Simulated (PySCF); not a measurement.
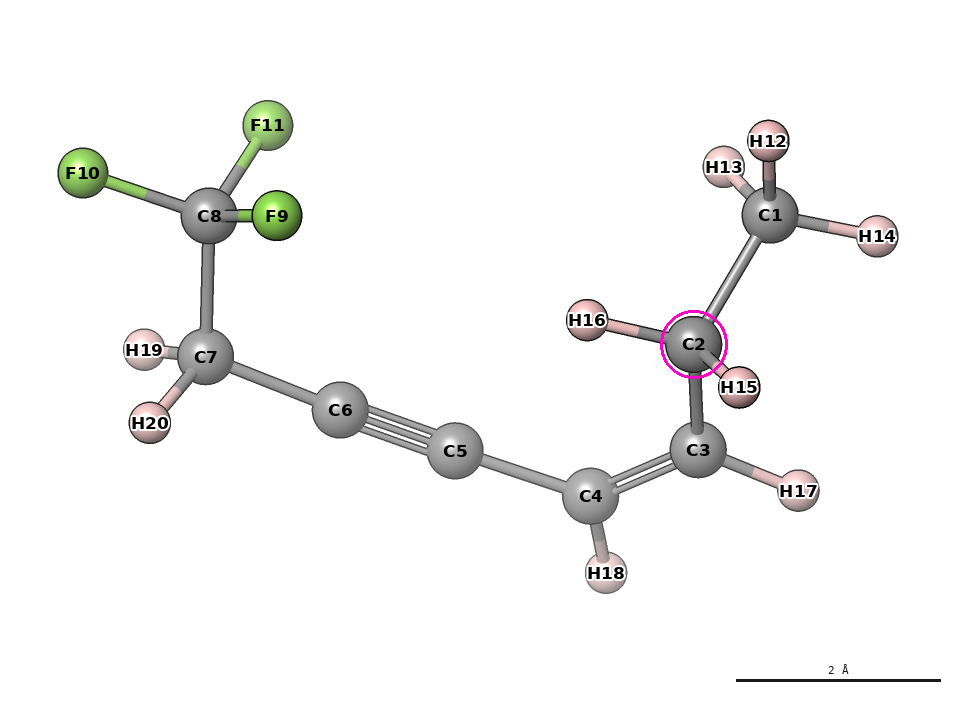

Orthographic view. Depth is shown by fading: the farther an atom, the more it takes the colour of the background. The geometry was computed by an optimisation with PBE0-D3(BJ)/def2-SVP. No frequency run is at hand to confirm it as a minimum.

Question: Which atoms are bonded to the circled atom?

Answer: The circled atom is C2; it is bonded to C1, C3, H15, H16.

Question: Which atom is farthest from the viewer?

Answer: H18, 1.8 Å behind the mean position.

Question: Of C1 and H13, which is nearer the viewer?

Answer: C1; the bond to H13 points away from the viewer, so it looks shorter than its 1.10 Å.

Question: What is the shortest path along bonds from the circled atom to H19?

Answer: C2–C3–C4–C5–C6–C7–H19, 6 bonds; through space the two are 5.77 Å apart.

The PBE0-D3(BJ)/def2-SVP geometry optimisation behind this (20 atoms in its input) took 9.4 min of wall time on one thread (processor not recorded).
